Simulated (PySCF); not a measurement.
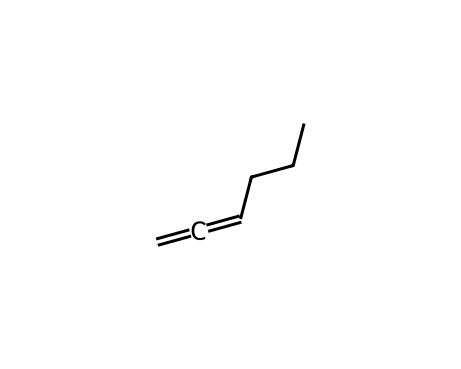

**Transcribe the drawing into SMILES.**

C=C=CCCC

**Give the formula, hydrogens included.**

C6H10.

**An optimisation with GFN2-xTB gave a structure of which point group?**

C1. Other conformers may differ.

The parts below concern this one geometry. Atoms keep their numbers from picture to picture. Computed geometry: GFN2-xTB optimisation. No frequency run is at hand to confirm it as a minimum.

## Geometry

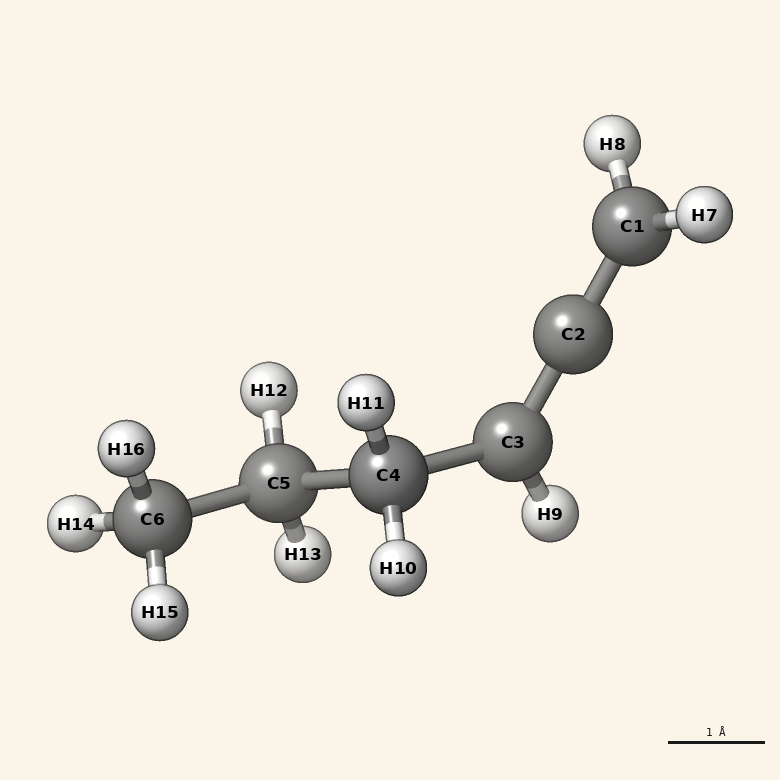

Numbered structure. No frequency run is at hand to confirm it as a minimum.

**Describe the coordination of atom 3.**

C3 has 3 neighbours (C2 at 1.30, C4 at 1.50, H9 at 1.08 Å); the arrangement is trigonal planar.

**Describe the coordination of atom 4.**

C4 has 4 neighbours (C3 at 1.50, C5 at 1.53, H10 at 1.09, H11 at 1.09 Å); the arrangement is tetrahedral.

**What is the geometry at C2?**

C2 has 2 neighbours (C1 at 1.29, C3 at 1.30 Å); the arrangement is linear.

**How are the neighbours of atom 5 arranged?**

C5 has 4 neighbours (C4 at 1.53, C6 at 1.52, H12 at 1.09, H13 at 1.09 Å); the arrangement is tetrahedral.

**What is the dihedral angle C3–C4–C5–C6?**

179° in size, that is anti.

## NMR shielding

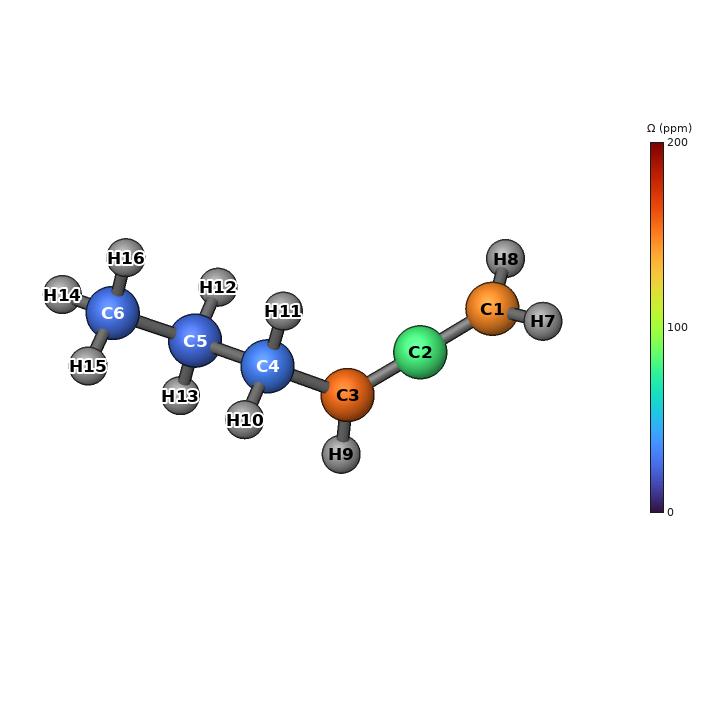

The C atoms are coloured by the span of their shielding tensor. No frequency run is at hand to confirm it as a minimum. Level of theory: GIAO PBE0/pcSseg-1 NMR shielding, non-relativistic, gas phase (PySCF 2.14.0). Principal shieldings σ11 ≤ σ22 ≤ σ33, span Ω = σ33 − σ11, skew κ = 3(σiso − σ22)/Ω.

Give the shielding tensors of the C atoms.

```
atom    σ11    σ22    σ33   σiso      Ω      κ
  C1   24.6  133.1  171.0  109.6  146.5  −0.48
  C2  −70.8  −40.8   10.4  −33.7   81.2   0.26
  C3    2.5  111.3  156.8   90.2  154.3  −0.41
  C4  133.7  146.7  165.9  148.8   32.2   0.19
  C5  144.1  155.5  171.1  156.9   27.0   0.16
  C6  159.0  162.9  187.4  169.8   28.4   0.72
```

Shieldings and span in ppm.

## Charges

The questions are on IAO charges. No frequency run is at hand to confirm it as a minimum. Method: PBE0/pcSseg-1, gas phase (PySCF 2.14.0).

List the IAO charges.

| atom | value (e) |
| --- | --- |
| C1 | −0.37 |
| C2 | 0.02 |
| C3 | −0.19 |
| C4 | −0.25 |
| C5 | −0.24 |
| C6 | −0.42 |
| H7 | 0.17 |
| H8 | 0.17 |
| H9 | 0.16 |
| H10 | 0.14 |
| H11 | 0.14 |
| H12 | 0.13 |
| H13 | 0.13 |
| H14 | 0.14 |
| H15 | 0.14 |
| H16 | 0.14 |

## Excitation

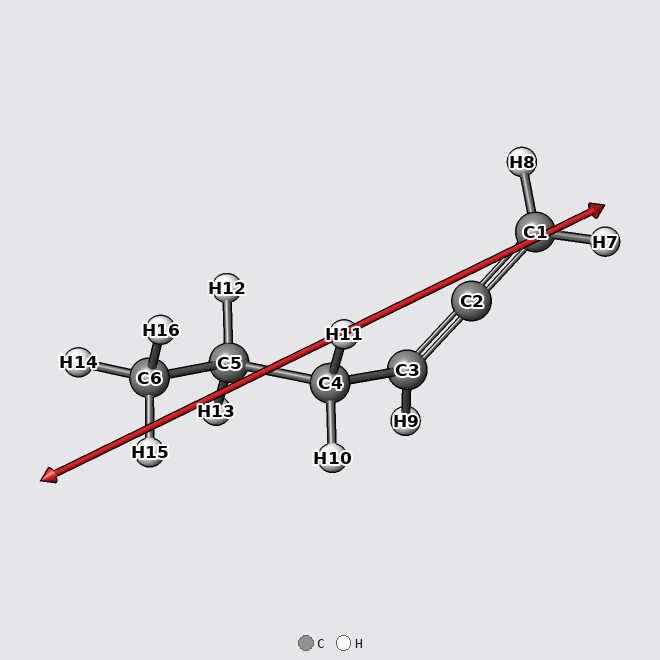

The double arrow shows the direction of the transition dipole to excited singlet state 5 (its length means nothing). No frequency run is at hand to confirm it as a minimum. Level of theory: TDDFT PBE0/def2-SVPD, vertical, gas phase, core orbitals frozen in the response (PySCF 2.14.0).

**How is the transition polarised?**

Close to the long direction C1···C6.

**Where does the transition lie, and how strong is it?**

7.34 eV (169 nm), oscillator strength 0.18, of mixed character, with the largest part HOMO−1 → LUMO+2 (weight 0.39); transition dipole 2.58 D.

Wall times with 16 atoms in the input: PBE0/pcSseg-1 NMR shielding, 46 s; TDDFT PBE0/def2-SVPD, 50 s. They ran on one thread of Intel Xeon at 2.7 GHz. This isn't a like-for-like benchmark. The hosts were shared, so the times are rough.
